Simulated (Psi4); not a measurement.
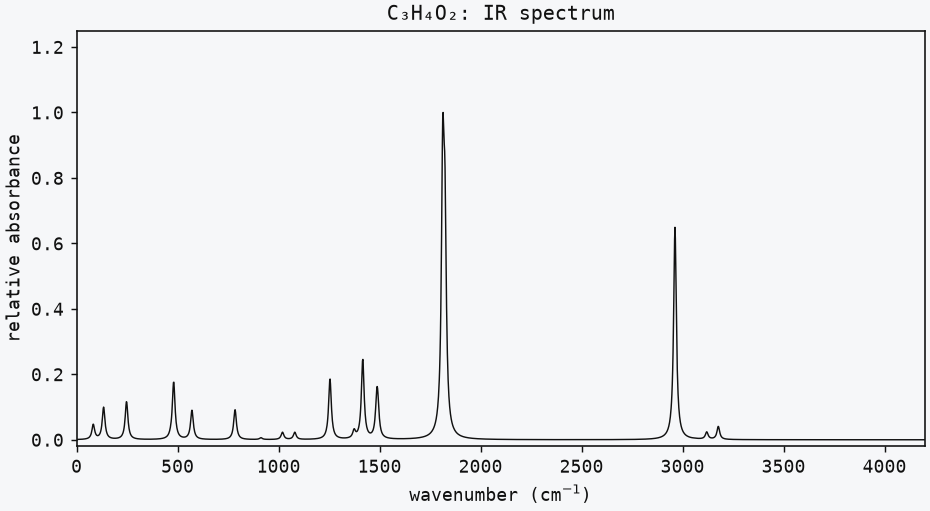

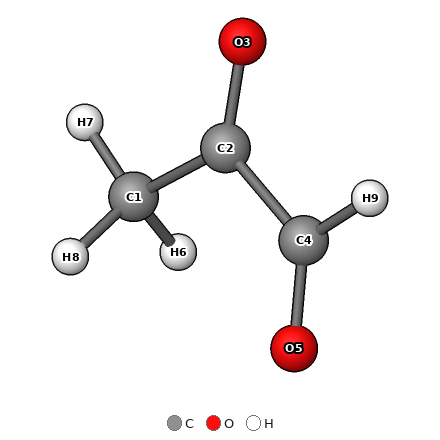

Infrared spectrum of C₃H₄O₂, SMILES CC(=O)C=O. Unscaled harmonic wavenumbers and double-harmonic intensities, B3LYP/6-31G(d) with Psi4 1.11, at a geometry relaxed at this level, isolated molecule. Lorentzian lines of 16 cm⁻¹ full width. Close modes add up in the curve.

### Which is the highest mode?

3176.9 cm⁻¹ (5.6 km/mol).

### Which lines are the most intense?

1812.7 cm⁻¹ (111.1 km/mol), 2962.4 cm⁻¹ (91.3 km/mol) and 1823.6 cm⁻¹ (80.2 km/mol).

### List the modes.

| cm⁻¹ | km/mol |
| --- | --- |
| 82.5 | 6.4 |
| 133.6 | 13.8 |
| 247.1 | 16.4 |
| 466.3 | 0.5 |
| 480.5 | 24.8 |
| 571.0 | 12.5 |
| 784.3 | 12.9 |
| 912.4 | 0.8 |
| 1019.3 | 3.1 |
| 1080.1 | 3.1 |
| 1254.3 | 26.0 |
| 1373.8 | 3.3 |
| 1416.6 | 34.2 |
| 1486.3 | 14.4 |
| 1491.1 | 9.9 |
| 1812.7 | 111.1 |
| 1823.6 | 80.2 |
| 2962.4 | 91.3 |
| 3061.9 | 0.1 |
| 3119.6 | 3.1 |
| 3176.9 | 5.6 |

Note: double-zeta basis; one conformer of a flexible molecule.

Run time: the Psi4 run behind this (9 atoms in its input) took 4.1 min (wall time) on one thread of Intel Xeon 6975P-C (Granite Rapids). The command was `psi4 -n 1 input.dat output.dat`. The host was shared, so the time is rough.
